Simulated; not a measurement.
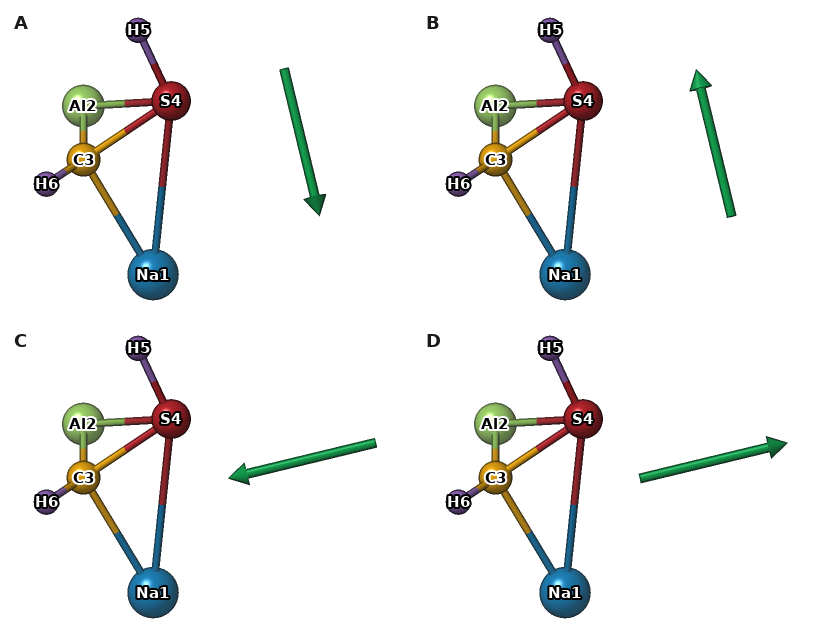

The same molecule four times, each with an arrow. Computed geometry: PBE-D4/def2-SVP optimisation. No frequency run is at hand to confirm it as a minimum. Method: RKS PBE-D4/def2-SVP.

Question: Which arrow points along the dipole moment, from the negative to the positive end?

Answer: A. The dipole moment is 6.25 D; it points from the side of H5 to the side of Na1 (the outermost atoms at the two ends).

Cost: the run behind this (6 atoms in its input) needed 33 s of wall time on 2 threads of Arm Neoverse V2. The host was shared, so the time is rough. The program was a development build.
